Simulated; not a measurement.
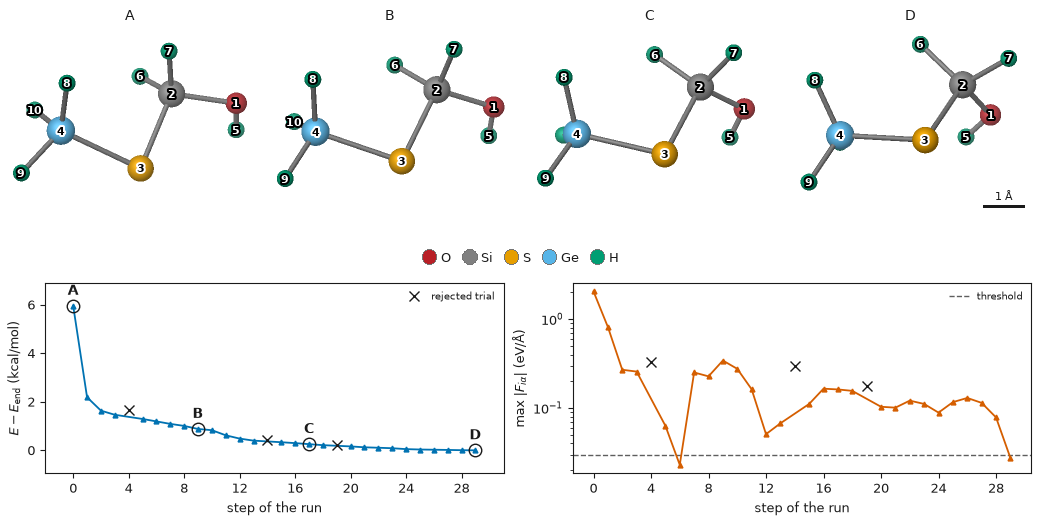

Frames of a relaxation of GeSiH$_{6}$SO (coarse preliminary run), marked on the history of the run. The picture is a ball-and-stick view, seen at a tilt.

The start comes from a force field.

Level of theory: RKS PBE-D4/def2-SVP. (force threshold 0.03 eV/Å; at most 200 steps)

Describe the path.

The largest move after the best rigid fit is that of H7, 1.49 Å. By element the largest moves are H 1.49 Å, S 1.24 Å, O 0.89 Å, Si 0.51 Å, Ge 0.29 Å. Near-neighbour distances that change, for instance: Ge4–H10 1.622 → 1.554 Å, O1–H5 1.031 → 0.974 Å, Si2–H6 1.469 → 1.508 Å, Ge4–H8 1.524 → 1.550 Å. Among the angles between lasting bonds that change: Si2–O1–H5 106.1° → 115.3°, Si2–S3–Ge4 91.9° → 98.2°, O1–Si2–S3 108.0° → 113.9°. Among other motions, groups turn about Si2–S3 by about 90°. Over 26 accepted moves (29 points after the start) the energy falls by 5.95 kcal/mol. Largest force component: 2.1 eV/Å at the start, 0.027 eV/Å at the end. The line search rejected the trial steps at points 4, 14, 19 of the run, counted from 0. The forces were under the threshold at step 6 (counted from 0), but the run went on from there. From step 0 to 9: H7 moves most (0.63 Å), energy −5.07 kcal/mol. From step 9 to 17: H6 moves most (0.54 Å), energy −0.63 kcal/mol. From step 17 to 29: H5 moves most (0.58 Å), energy −0.26 kcal/mol.

| step | E − E(0), kcal/mol | largest force component, eV/Å | note |
| --- | --- | --- | --- |
| 0 | 0.00 | 2.0512 |  |
| 1 | -3.76 | 0.8166 |  |
| 2 | -4.32 | 0.2695 |  |
| 3 | -4.49 | 0.2571 |  |
| 4 | -4.29 | 0.3284 | rejected |
| 5 | -4.66 | 0.0632 |  |
| 6 | -4.76 | 0.0230 |  |
| 7 | -4.86 | 0.2512 |  |
| 8 | -4.95 | 0.2273 |  |
| 9 | -5.07 | 0.3424 |  |
| 10 | -5.12 | 0.2761 |  |
| 11 | -5.33 | 0.1627 |  |
| 12 | -5.47 | 0.0508 |  |
| 13 | -5.55 | 0.0673 |  |
| 14 | -5.52 | 0.2944 | rejected |
| 15 | -5.62 | 0.1111 |  |
| 16 | -5.65 | 0.1651 |  |
| 17 | -5.70 | 0.1619 |  |
| 18 | -5.74 | 0.1560 |  |
| 19 | -5.72 | 0.1783 | rejected |
| 20 | -5.79 | 0.1033 |  |
| 21 | -5.83 | 0.1010 |  |
| 22 | -5.85 | 0.1212 |  |
| 23 | -5.87 | 0.1112 |  |
| 24 | -5.90 | 0.0888 |  |
| 25 | -5.92 | 0.1165 |  |
| 26 | -5.93 | 0.1298 |  |
| 27 | -5.94 | 0.1143 |  |
| 28 | -5.95 | 0.0784 |  |
| 29 | -5.95 | 0.0274 |  |

The run behind this (10 atoms in its input) needed 20 s of wall time on 4 threads of Intel Xeon Platinum 8581C. Command: `dft run in.yaml --threads 4 --pin off --events-out ev --progress --plain --max-ram 10444MiB`. The host was shared, so the time is rough. The program was a development build.
